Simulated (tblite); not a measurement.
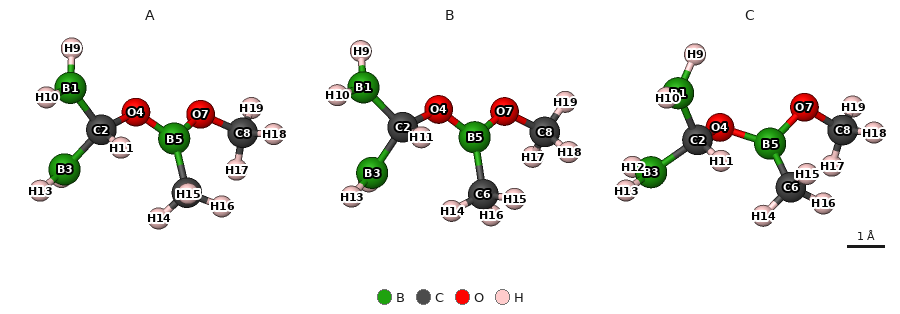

3 geometries from one relaxation of C3H11B3O2, in shuffled order. A ball-and-stick model, seen at a tilt.

The calculation used GFN2-xTB geometry optimisation, gas phase (tblite 0.8.0). 

Q: Put them in the order of the run, from the start to the converged end.

A: C, A, B. They are steps 0, 131, 233, at +135.2 kJ/mol, +1.87 kJ/mol relative to the last. After 233 geometry steps the energy has fallen by 135.2 kJ/mol. The largest move after the best rigid fit is that of H16, 1.16 Å. Largest moves by element: H 1.16 Å, O 0.93 Å, B 0.62 Å, C 0.50 Å. Among the contacts that change: B5–O7 1.483 → 1.362 Å, O4–B5 1.446 → 1.348 Å, C2–O4 1.379 → 1.429 Å, B5–C6 1.566 → 1.610 Å. Bond angles that change, for instance: B5–O7–C8 111.3° → 123.8°, B3–C2–O4 106.8° → 116.0°, C2–O4–B5 115.3° → 124.1°. Groups turn about C2–O4 by about 65°, O7–C8 by about 45°, B5–O7 by about 40°. The run took 2.4 s on 1 thread of Arm Neoverse N1, with other jobs on the host.
